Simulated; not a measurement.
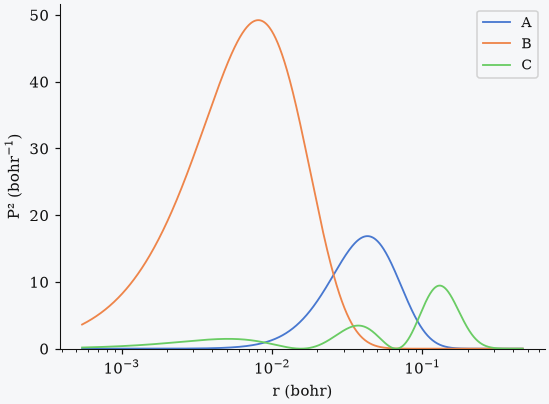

System: U⁸⁰⁺ (Z = 92, 12 electrons), configuration [Ne] 3s2. Level of theory: Dirac Kohn-Sham, PBE, spin-unpolarised, spherical densities, point nucleus. Computed with the in-house radial solver.

The plot shows the radial probability densities P² (large components) of 2p3/2, 3s and 1s.

Question: Which curve belongs to which orbital?

Answer: A is 2p3/2; B is 1s; C is 3s. 1s: outer maximum at 0.00811 bohr, ⟨r⟩ = 0.0136 bohr, 0 nodes, eigenvalue −123.9 keV; 2p3/2: outer maximum at 0.0431 bohr, ⟨r⟩ = 0.0550 bohr, 0 nodes, eigenvalue −24.65 keV; 3s: outer maximum at 0.130 bohr, ⟨r⟩ = 0.136 bohr, 2 nodes, eigenvalue −11.96 keV.

Timing: the run behind this needed 0.05 s of wall time on one thread of Arm Neoverse V2. The host was shared with other jobs, which can slow a run.
